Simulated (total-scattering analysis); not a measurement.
# Liquid Se: neighbours and angles

64 atoms of liquid Se at 600 K were simulated by ab initio molecular dynamics, DFT, LDA, plane waves, PAW, Langevin thermostat, no spin, fixed volume, run in the unnamed code. The density is 3.90 g/cm³. All curves are averages over 3.8 ps. Such a short run of a small cell gives bond lengths well, but not slow rearrangements or the number of rare bonds. How it was made: a classical melt of Si with the elements renamed and the cell rescaled, then run at 980 K with the same functional and set to 600 K at once.

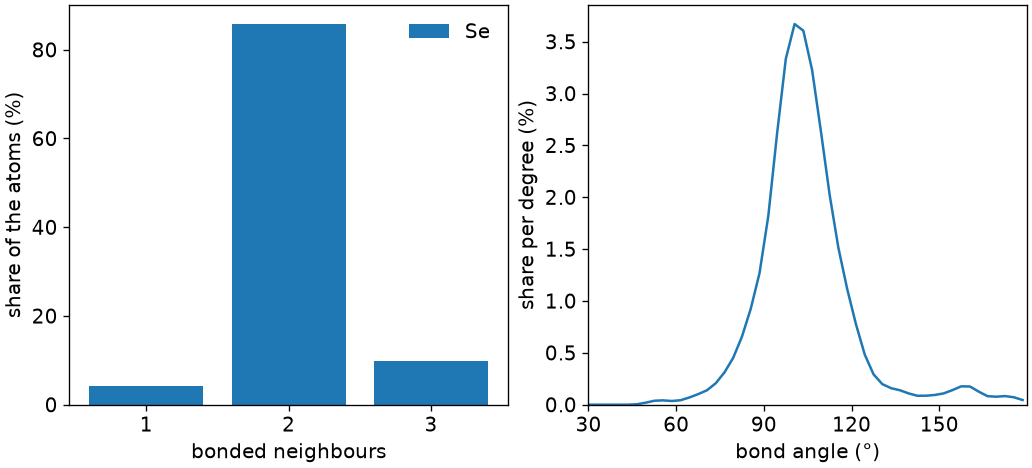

Two atoms count as bonded up to 2.80 Å for Se–Se, the first minimum of their pair function. 86 % of the Se atoms have two neighbours (2.06 on average). The angle between two bonds at an atom is most often about 101°.

Cost of the run (unnamed code, dynamics of 1677 steps, LDA, Se, 64 atoms, k-mesh 1×1×1, cutoff 420 eV): 13 min of wall time on 1 × NVIDIA GB200 (shared by up to 2 runs) with 16 threads of Arm Neoverse V2, shared host.
